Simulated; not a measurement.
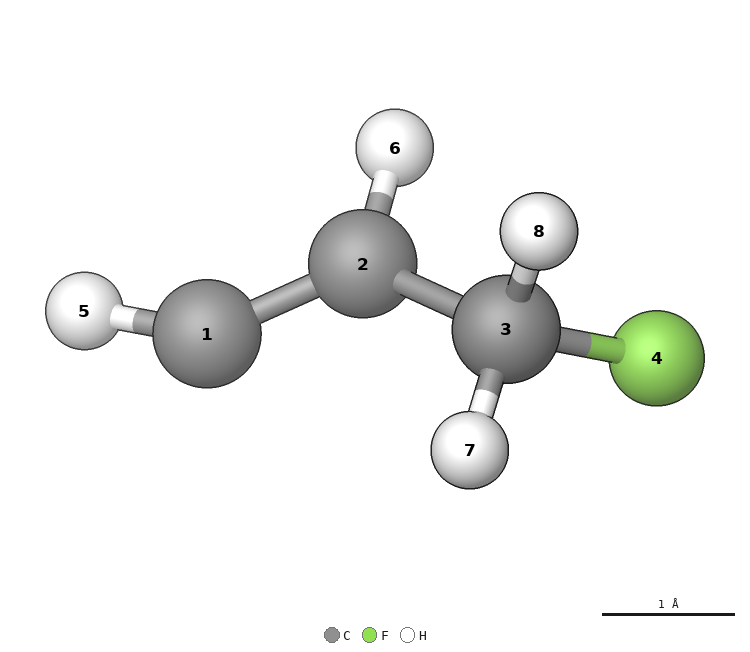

(Drawn from a calculation with the program.)

The view is orthographic, and the bar gives the scale. Charge 0, doublet. Geometry: relaxed with PBE0-D4/def2-TZVP with one coordinate held away from its value at the minimum.

Give an XYZ file in the frame of the picture: x to the right, y up, z towards the viewer, origin at the mean of the atomic positions.

```xyz
8
C3H4F
C   -1.49  -0.23  -0.42
C   -0.30   0.30  -0.35
C    0.79  -0.20   0.54
F    1.94  -0.42  -0.21
H   -2.43  -0.06  -0.93
H   -0.06   1.18  -0.95
H    0.51  -1.12   1.02
H    1.04   0.55   1.30
```

The run behind this (8 atoms in its input) took 5.5 s on 4 threads (processor not recorded). The program was a development build.
